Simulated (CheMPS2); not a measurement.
**A workflow on H2Se (SeH2)**

Wanted: a series of 13 runs (DMRG/ANO-RCC-MB) of H2Se. The setting varied is the bond dimension. 

The results are computed with CheMPS2 1.8.12.

1 further run of the same task is left out (set aside as unsound or not needed).

**1. Starting point**

The species is H2Se (3 atoms), meant as a singlet with charge 0. SMILES: `[H][Se][H]`. Geometry: a GFN2-xTB relaxation, a rough one for these elements and not checked as a minimum.

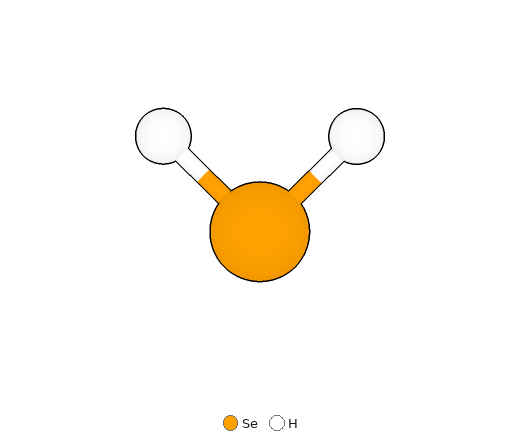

Viewed from a chosen angle; selenium orange, hydrogen white.

**2. A single-point energy at DMRG/ANO-RCC-MB (ground state) (run 1)**

Input file prepare.py:

```python
from pyscf import ao2mo, gto, mcscf, mp, scf
from pyscf.tools import fcidump

geom = [
    ("Se", (0.005610, -0.007800, -0.669670)),
    ("H", (1.025160, -0.016960, 0.342160)),
    ("H", (-1.030770, 0.024760, 0.327510)),
]
mol = gto.M(
    atom=geom,
    basis="ano-rcc-mb",
    verbose=3,
    max_memory=2000,
)
print("nao = %d" % (mol.nao))
mf = scf.RHF(mol)
mf.conv_tol = 1e-10
mf.max_cycle = 200
mf.kernel()
if not mf.converged:
    mf = mf.newton().run(mf.mo_coeff, mf.mo_occ)
print(f"E(HF) = {mf.e_tot:.10f}")
# rotate to MP2 natural orbitals
occ_no, mo = mcscf.addons.make_natural_orbitals(mp.MP2(mf, frozen=9).run())
mf.mo_coeff = mo
# write the integrals of the correlated orbitals
cas = mcscf.CASCI(mf, 11, 18)
h1, ecore = cas.get_h1eff()
fcidump.from_integrals("FCIDUMP", h1, cas.get_h2eff(), 11, 18, nuc=ecore, ms=0)
# exact diagonalisation in the same space
ci = mcscf.CASCI(mf, 11, (9, 9))
ci.fix_spin_(ss=0)
ci.fcisolver.conv_tol = 1e-10
ci.fcisolver.max_cycle = 200
ci.kernel()
print("FCI energy = %.10f" % (ci.e_tot))
```

Input file chemps2.input:

```
FCIDUMP = FCIDUMP
GROUP = 0
MULTIPLICITY = 1
NELECTRONS = 18
IRREP = 0
EXCITATION = 0
SWEEP_STATES = 4, 5, 5
SWEEP_ENERGY_CONV = 1e-04, 1e-04, 1e-06
SWEEP_MAX_SWEEPS = 3, 4, 6
SWEEP_NOISE_PREFAC = 0.05, 0.005, 0.0
SWEEP_DVDSON_RTOL = 3e-05, 3e-05, 3e-06
NOCC = 0
NACT = 11
NVIR = 0
MOLCAS_FIEDLER = TRUE
PRINT_CORR = TRUE
TMP_FOLDER = .
```

The run is started by

```console
$ python prepare.py && chemps2 --file=chemps2.input
```

What it wrote:

```text
$ python prepare.py
nao = 20
converged SCF energy = -2382.25538037781
E(HF) = -2382.2553803778
E(RMP2) = -2382.27859321881  E_corr = -0.0232128410065106
E(SCS-RMP2) = -2382.28315787211  E_corr = -0.0277774943066189
CASCI E = -2382.29028728497  E(CI) = -145.854937800434  S^2 = 0.0000000
FCI energy = -2382.2902872850

$ chemps2 --file=chemps2.input

Running chemps2 version 1.8.12 () with the following options:

[... 77 lines left out ...]
***     Minimum energy           = -2382.28999779837
[... 8 lines left out ...]
***     Maximum discarded weight = 0.00070789759196368
[... 13 lines left out ...]
***     Minimum energy           = -2382.28898078986
[... 7 lines left out ...]
***     Maximum discarded weight = 0.000351009884926414
[... 14 lines left out ...]
***     Maximum discarded weight = 0.000209555020911596
[... 13 lines left out ...]
***     Minimum energy           = -2382.28903234674
[... 7 lines left out ...]
***     Maximum discarded weight = 0.000210111973278319
[... 14 lines left out ...]
***     Maximum discarded weight = 0.000210099593429004
[... 14 lines left out ...]
***     Maximum discarded weight during the last sweep     = 0.00021009951882734
[... 83 lines left out ...]
   -0.000000   -0.000000   -0.000000    0.000000    0.000001   -0.000000    0.000000   -0.000000
   -0.000000   -0.000000    0.000000   -0.000000   -0.000000    0.000003   -0.000000   -0.000000
   -0.000000    0.000000   -0.000000   -0.000000   -0.000000    0.000000   -0.000000   -0.000000
[... 7 lines of this table left out ...]
   -0.000000   -0.000000   -0.000000    0.000000    0.000000   -0.000000    0.000177    0.006183

   Columns 9 to 11

   -0.000000   -0.000000   -0.000000
   -0.000000   -0.000000   -0.000000
   -0.000000   -0.000000   -0.000000
[... 7 lines of this table left out ...]
    0.006183    0.012449   -0.000081

--------------------------------------------------------
Two-orbital mutual information = 0.5 * ( s1(i) + s1(j) - s2(i,j) ) * ( 1 - delta(i,j) )
Hamiltonian index order is used!

   Columns 1 to 8

    0           0.000000    0.000000    0.000000    0.000004    0.000003    0.000002    0.000003
    0.000000    0           0.000000    0.000000    0.000001    0.000024    0.000002    0.000003
    0.000000    0.000000    0           0.000001    0.000001    0.000003    0.000004    0.000005
[... 7 lines of this table left out ...]
    0.000006    0.000010    0.000002    0.000006    0.000031    0.002412    0.003053    0.050102

   Columns 9 to 11

    0.000003    0.000002    0.000006
    0.000002    0.000003    0.000010
    0.000006    0.000010    0.000002
[... 7 lines of this table left out ...]
    0.048933    0.046997    0

--------------------------------------------------------
```

It took 2.2 s on 1 thread of Arm Neoverse V2, shared host; peak memory 0.12 GiB.

**3. A single-point energy at DMRG/ANO-RCC-MB (ground state) (run 2)**

Input file prepare.py:

```python
from pyscf import ao2mo, gto, mcscf, mp, scf
from pyscf.tools import fcidump

mol = gto.M(atom=[
    ("Se", (0.005610, -0.007800, -0.669670)),
    ("H", (1.025160, -0.016960, 0.342160)),
    ("H", (-1.030770, 0.024760, 0.327510)),
], basis="ano-rcc-mb", verbose=3, max_memory=2000)
print("basis functions = %d" % (mol.nao))
mf = scf.RHF(mol)
mf.conv_tol = 1e-10
mf.max_cycle = 200
mf.kernel()
if not mf.converged:
    mf = mf.newton().run(mf.mo_coeff, mf.mo_occ)
print("E(SCF) = %.10f" % (mf.e_tot))
# rotate to MP2 natural orbitals
occ_no, mo = mcscf.addons.make_natural_orbitals(mp.MP2(mf, frozen=9).run())
mf.mo_coeff = mo
# FCIDUMP for the DMRG program
cas = mcscf.CASCI(mf, 11, 18)
h1, ecore = cas.get_h1eff()
fcidump.from_integrals("FCIDUMP", h1, cas.get_h2eff(), 11, 18, nuc=ecore, ms=0)
```

Changes to chemps2.input since step 2:

```diff
@@ -6,3 +6,3 @@
 EXCITATION = 0
-SWEEP_STATES = 4, 5, 5
+SWEEP_STATES = 5, 10, 10
 SWEEP_ENERGY_CONV = 1e-04, 1e-04, 1e-06
```

The run is started by

```console
$ python prepare.py && chemps2 --file=chemps2.input
```

What it wrote:

```text
$ python prepare.py
basis functions = 20
converged SCF energy = -2382.25538037781
E(SCF) = -2382.2553803778
E(RMP2) = -2382.27859321881  E_corr = -0.0232128410065106
E(SCS-RMP2) = -2382.28315787211  E_corr = -0.0277774943066189

$ chemps2 --file=chemps2.input

Running chemps2 version 1.8.12 () with the following options:

   FCIDUMP            = FCIDUMP
   GROUP              = c1
   MULTIPLICITY       = 1
   NELECTRONS         = 18
   IRREP              = A
   EXCITATION         = 0
   SWEEP_STATES       = [ 5 ; 10 ; 10 ]
   SWEEP_ENERGY_CONV  = [ 0.0001 ; 0.0001 ; 1e-06 ]
   SWEEP_MAX_SWEEPS   = [ 3 ; 4 ; 6 ]
   SWEEP_NOISE_PREFAC = [ 0.05 ; 0.005 ; 0 ]
   SWEEP_DVDSON_RTOL  = [ 3e-05 ; 3e-05 ; 3e-06 ]
   NOCC               = [ 0 ]
   NACT               = [ 11 ]
   NVIR               = [ 0 ]
   MOLCAS_2RDM        =
   MOLCAS_3RDM        =
   MOLCAS_F4RDM       =
   MOLCAS_FOCK        =
   MOLCAS_FIEDLER     = TRUE
   MOLCAS_MPS         = FALSE
   MOLCAS_STATE_AVG   = FALSE
   PRINT_CORR         = TRUE
   TMP_FOLDER         = .

[... 30 lines left out ...]
***     Maximum discarded weight = 0
[... 30 lines left out ...]
***     Minimum energy           = -2382.28977159884
[... 7 lines left out ...]
***     Maximum discarded weight = 0.00028441795130698
[... 14 lines left out ...]
***     Maximum discarded weight = 1.22111961348295e-10
[... 13 lines left out ...]
***     Minimum energy           = -2382.2902109904
[... 7 lines left out ...]
***     Maximum discarded weight = 1.4451697832044e-07
[... 14 lines left out ...]
***     Maximum discarded weight = 1.79050404585378e-07
[... 14 lines left out ...]
***     Maximum discarded weight during the last sweep     = 1.79045357046681e-07
[... 83 lines left out ...]
   -0.000000   -0.000000    0.000000    0.000000    0.000001   -0.000000    0.000000    0.000000
   -0.000000   -0.000000    0.000000   -0.000000   -0.000000    0.000002   -0.000000   -0.000000
    0.000000    0.000000   -0.000000   -0.000000   -0.000000    0.000000   -0.000000    0.000000
[... 7 lines of this table left out ...]
    0.000000   -0.000000    0.000000    0.000000    0.000013   -0.000000    0.000238    0.006109

   Columns 9 to 11

    0.000000    0.000000    0.000000
   -0.000000   -0.000000   -0.000000
    0.000000    0.000000    0.000000
[... 7 lines of this table left out ...]
    0.006096    0.012236   -0.000080

--------------------------------------------------------
Two-orbital mutual information = 0.5 * ( s1(i) + s1(j) - s2(i,j) ) * ( 1 - delta(i,j) )
Hamiltonian index order is used!

   Columns 1 to 8

    0           0.000000    0.000000    0.000001    0.000004    0.000003    0.000002    0.000003
    0.000000    0           0.000000    0.000000    0.000001    0.000019    0.000001    0.000003
    0.000000    0.000000    0           0.000001    0.000001    0.000002    0.000004    0.000005
[... 7 lines of this table left out ...]
    0.000007    0.000011    0.000002    0.000007    0.000063    0.002579    0.003347    0.047573

   Columns 9 to 11

    0.000003    0.000002    0.000007
    0.000002    0.000002    0.000011
    0.000006    0.000009    0.000002
[... 7 lines of this table left out ...]
    0.047924    0.045258    0

--------------------------------------------------------
```

Run time: 2.2 s. Hardware: 1 thread of Arm Neoverse V2, shared host; peak memory 0.12 GiB.

**4. The energy at DMRG/ANO-RCC-MB (ground state) (run 3)**

Input file integrals.py:

```python
from pyscf import ao2mo, gto, mcscf, mp, scf
from pyscf.tools import fcidump

mol = gto.M(atom=[
    ("Se", (0.005610, -0.007800, -0.669670)),
    ("H", (1.025160, -0.016960, 0.342160)),
    ("H", (-1.030770, 0.024760, 0.327510)),
], basis="ano-rcc-mb", charge=0, verbose=3, max_memory=2000)
print("nao                            = %d" % (mol.nao))
mf = scf.RHF(mol)
mf.conv_tol = 1e-10
mf.max_cycle = 200
mf.kernel()
if not mf.converged:
    mf = mf.newton().run(mf.mo_coeff, mf.mo_occ)
print(f"SCF energy                     = {mf.e_tot:.10f}")
# natural orbitals of MP2 give a compact matrix product state
occ_no, mo = mcscf.addons.make_natural_orbitals(mp.MP2(mf, frozen=9).run())
mf.mo_coeff = mo
# write the integrals of the correlated orbitals
cas = mcscf.CASCI(mf, 11, 18)
h1, ecore = cas.get_h1eff()
fcidump.from_integrals("FCIDUMP", h1, cas.get_h2eff(), 11, 18, nuc=ecore, ms=0)
```

Input file dmrg.input:

```
FCIDUMP = FCIDUMP
GROUP = 0
MULTIPLICITY = 1
NELECTRONS = 18
IRREP = 0
EXCITATION = 0
SWEEP_STATES = 10, 20, 20
SWEEP_ENERGY_CONV = 1e-04, 1e-04, 1e-06
SWEEP_MAX_SWEEPS = 3, 4, 6
SWEEP_NOISE_PREFAC = 0.05, 0.005, 0.0
SWEEP_DVDSON_RTOL = 3e-05, 3e-05, 3e-06
NOCC = 0
NACT = 11
NVIR = 0
MOLCAS_FIEDLER = TRUE
PRINT_CORR = TRUE
TMP_FOLDER = .
```

The run is started by

```console
$ python integrals.py && chemps2 --file=dmrg.input
```

What it wrote:

```text
$ python integrals.py
nao                            = 20
converged SCF energy = -2382.25538037781
SCF energy                     = -2382.2553803778
E(RMP2) = -2382.27859321881  E_corr = -0.0232128410065106
E(SCS-RMP2) = -2382.28315787211  E_corr = -0.0277774943066189

$ chemps2 --file=dmrg.input

Running chemps2 version 1.8.12 () with the following options:

[... 53 lines left out ...]
***     Minimum energy           = -2382.29015452648
[... 23 lines left out ...]
***     Minimum energy           = -2382.29024861873
[... 7 lines left out ...]
***     Minimum energy           = -2382.29028503188
[... 6 lines left out ...]
***     Minimum energy           = -2382.29028503189
[... 8 lines left out ...]
***     Maximum discarded weight during the last sweep     = 3.26634045177303e-06
[... 6 lines left out ...]
***     Maximum discarded weight = 9.15692003402981e-17
[... 6 lines left out ...]
***     Maximum discarded weight = 2.3941518765801e-10
[... 13 lines left out ...]
***     Minimum energy           = -2382.29028727362
[... 6 lines left out ...]
***     Minimum energy           = -2382.29028727416
[... 8 lines left out ...]
***     Maximum discarded weight during the last sweep     = 4.08983912280598e-10
[... 83 lines left out ...]
   -0.000000    0.000000    0.000000    0.000000    0.000001    0.000000    0.000000    0.000000
    0.000000   -0.000000    0.000000    0.000000    0.000000    0.000002    0.000000   -0.000000
    0.000000    0.000000   -0.000000    0.000000    0.000000    0.000005    0.000000    0.000000
[... 7 lines of this table left out ...]
    0.000000    0.000001    0.000002    0.000007    0.000015    0.000004    0.000245    0.006108

   Columns 9 to 11

    0.000000    0.000000    0.000000
   -0.000000    0.000000    0.000001
    0.000000    0.000004    0.000002
[... 7 lines of this table left out ...]
    0.006093    0.012241   -0.000080

--------------------------------------------------------
Two-orbital mutual information = 0.5 * ( s1(i) + s1(j) - s2(i,j) ) * ( 1 - delta(i,j) )
Hamiltonian index order is used!

   Columns 1 to 8

    0           0.000000    0.000000    0.000003    0.000004    0.000003    0.000003    0.000003
    0.000000    0           0.000003    0.000000    0.000001    0.000017    0.000001    0.000003
    0.000000    0.000003    0           0.000001    0.000001    0.000035    0.000004    0.000005
[... 7 lines of this table left out ...]
    0.000007    0.000012    0.000015    0.000036    0.000067    0.002593    0.003353    0.047533

   Columns 9 to 11

    0.000003    0.000003    0.000007
    0.000002    0.000003    0.000012
    0.000006    0.000023    0.000015
[... 7 lines of this table left out ...]
    0.047859    0.045252    0

--------------------------------------------------------
```

It took 2.3 s on 1 thread of Arm Neoverse V2, shared host; peak memory 0.12 GiB.

Runs 5 to 13 aren't shown in full; the table further down has their settings and results.

**5. The triplet: a single-point energy at DMRG/ANO-RCC-MB (ground state) (run 14)**

Input file prepare.py:

```python
from pyscf import ao2mo, gto, mcscf, mp, scf
from pyscf.tools import fcidump

geom = "mol.xyz"
mol = gto.M(
    atom=geom,
    basis="ano-rcc-mb",
    charge=0,
    spin=2,
    verbose=3,
)
print("basis functions: %d" % (mol.nao))
mf = scf.ROHF(mol)
mf.conv_tol = 1e-10
mf.max_cycle = 200
mf.kernel()
if not mf.converged:
    mf = mf.newton().run(mf.mo_coeff, mf.mo_occ)
print("SCF energy: %.10f" % (mf.e_tot))
# rotate to MP2 natural orbitals
occ_no, mo = mcscf.addons.make_natural_orbitals(mp.MP2(mf.to_uhf(), frozen=9).run())
mf.mo_coeff = mo
# FCIDUMP for the DMRG program
cas = mcscf.CASCI(mf, 11, 18)
h1, ecore = cas.get_h1eff()
fcidump.from_integrals("FCIDUMP", h1, cas.get_h2eff(), 11, 18, nuc=ecore, ms=2)
```

Input file chemps2.input:

```
FCIDUMP = FCIDUMP
GROUP = 0
MULTIPLICITY = 3
NELECTRONS = 18
IRREP = 0
EXCITATION = 0
SWEEP_STATES = 50, 100, 100
SWEEP_ENERGY_CONV = 1e-04, 1e-04, 1e-06
SWEEP_MAX_SWEEPS = 3, 4, 6
SWEEP_NOISE_PREFAC = 0.05, 0.005, 0.0
SWEEP_DVDSON_RTOL = 1e-04, 1e-04, 1e-05
NOCC = 0
NACT = 11
NVIR = 0
MOLCAS_FIEDLER = TRUE
PRINT_CORR = TRUE
TMP_FOLDER = .
```

The run is started by

```console
$ python prepare.py && chemps2 --file=chemps2.input
```

What it wrote:

```text
$ python prepare.py
basis functions: 20
SCF not converged.
SCF energy = -2381.97270662182
converged SCF energy = -2381.97312406238
SCF energy: -2381.9731240624
E(UMP2) = -2381.98905936146  E_corr = -0.015935299074752
E(SCS-UMP2) = -2381.99218125547  E_corr = -0.0190571930888313

$ chemps2 --file=chemps2.input

Running chemps2 version 1.8.12 () with the following options:

[... 53 lines left out ...]
***     Minimum energy           = -2382.00586109272
[... 23 lines left out ...]
***     Minimum energy           = -2382.0059086609
[... 7 lines left out ...]
***     Minimum energy           = -2382.00590866675
[... 6 lines left out ...]
***     Minimum energy           = -2382.00590866675
[... 8 lines left out ...]
***     Maximum discarded weight during the last sweep     = 0
[... 6 lines left out ...]
***     Maximum discarded weight = 0
[... 6 lines left out ...]
***     Maximum discarded weight = 0
[... 13 lines left out ...]
***     Minimum energy           = -2382.00590866763
[... 6 lines left out ...]
***     Minimum energy           = -2382.00590866763
[... 8 lines left out ...]
***     Maximum discarded weight during the last sweep     = 0
[... 83 lines left out ...]
   -0.000000    0.000000    0.000000    0.000000    0.000000    0.000002    0.000000    0.000001
    0.000000   -0.000000    0.000000    0.000000    0.000000    0.000001    0.000001    0.000000
    0.000000    0.000000   -0.000000    0.000000    0.000000    0.000002    0.000000    0.000000
[... 7 lines of this table left out ...]
    0.000002    0.000004    0.000004    0.000008    0.000013    0.000784    0.004436    0.001535

   Columns 9 to 11

   -0.000001   -0.000002    0.000002
   -0.000006   -0.000004    0.000004
   -0.000000   -0.000003    0.000004
[... 7 lines of this table left out ...]
   -0.011618   -0.018479   -0.002771

--------------------------------------------------------
Two-orbital mutual information = 0.5 * ( s1(i) + s1(j) - s2(i,j) ) * ( 1 - delta(i,j) )
Hamiltonian index order is used!

   Columns 1 to 8

    0           0.000005    0.000001    0.000001    0.000002    0.000008    0.000004    0.000002
    0.000005    0           0.000002    0.000001    0.000002    0.000004    0.000006    0.000001
    0.000001    0.000002    0           0.000002    0.000003    0.000018    0.000002    0.000004
[... 7 lines of this table left out ...]
    0.000011    0.000009    0.000019    0.000029    0.000035    0.005405    0.039653    0.062581

   Columns 9 to 11

    0.000006    0.000018    0.000011
    0.000065    0.000012    0.000009
    0.000005    0.000012    0.000019
[... 7 lines of this table left out ...]
    0.008331    0.195679    0

--------------------------------------------------------
```

Wall time 3.4 s (1 thread of Arm Neoverse V2, shared host); peak memory 0.12 GiB.

**6. Overview of the runs**

```
run  bond dimension  bond dims  partner   energy (Eh)  wall time
  1               5     (4, 5)     base  -2382.289032      2.2 s
  2              10    (5, 10)     base  -2382.290211      2.2 s
  3              20   (10, 20)     base  -2382.290287      2.3 s
  5              50   (25, 50)     base  -2382.290287      2.7 s
  6              75   (37, 75)     base  -2382.290287      2.6 s
  7             100  (50, 100)     base  -2382.290287      2.7 s
  8               5     (4, 5)  triplet  -2382.005399      3.2 s
  9              10    (5, 10)  triplet  -2382.005794      3.1 s
 10              20   (10, 20)  triplet  -2382.005908      3.2 s
 11              35   (17, 35)  triplet  -2382.005909      3.2 s
 12              50   (25, 50)  triplet  -2382.005909      3.3 s
 13              75   (37, 75)  triplet  -2382.005909      3.4 s
 14             100  (50, 100)  triplet  -2382.005909      3.4 s
```

Convergence of the total energy of singlet H2Se with the bond dimension, against the last point:

```
bond dimension  from the last (mEh)  wall time
             5               +1.255      2.2 s
            10               +0.076      2.2 s
            20               +0.000      2.3 s
            50               +0.000      2.7 s
            75               +0.000      2.6 s
           100               +0.000      2.7 s
```

Convergence of the vertical energy of the triplet above the singlet of singlet H2Se with the bond dimension, against the last point:

| bond dimension | from the last (eV) | wall time |
| --- | --- | --- |
| 5 | -0.0203 | 5.4 s |
| 10 | +0.0011 | 5.3 s |
| 20 | +0.0000 | 5.6 s |
| 50 | -0.0000 | 6 s |
| 75 | -0.0000 | 5.9 s |
| 100 | +0.0000 | 6.1 s |

**7. Outcome**

| quantity | value |
| --- | --- |
| triplet, run 14: total energy | -2382.00591 Eh |
| vertical energy of the triplet above the singlet (run 1, bond dimension 5) | 7.718 eV |
| vertical energy of the triplet above the singlet (run 2, bond dimension 10) | 7.739 eV |
| vertical energy of the triplet above the singlet (run 3, bond dimension 20) | 7.738 eV |
| vertical energy of the triplet above the singlet (run 5, bond dimension 50) | 7.738 eV |
| vertical energy of the triplet above the singlet (run 6, bond dimension 75) | 7.738 eV |
| vertical energy of the triplet above the singlet (run 7, bond dimension 100) | 7.738 eV |

For the total energy of singlet H2Se to stay within 1 mEh of the last point, 10 is the first point of the series from which all later ones do (2.2 s against 2.7 s). For the total energy of singlet H2Se to stay within 0.1 mEh of the last point, 10 is the first point of the series from which all later ones do (2.2 s against 2.7 s). For the vertical energy of the triplet above the singlet of singlet H2Se to stay within 0.02 eV of the last point, 10 is the first point of the series from which all later ones do (5.3 s against 6.1 s). For the vertical energy of the triplet above the singlet of singlet H2Se to stay within 0.005 eV of the last point, 10 is the first point of the series from which all later ones do (5.3 s against 6.1 s). In runs 1, 2, 3, 5, 6, 7, 8, 9 and more the basis is minimal, so the values are rough. In runs 1, 2, 3, 5, 6, 7, 8, 9 and more relativity is left out where basis or elements ask for it. All runs together took 38 s, the longest 3.4 s.
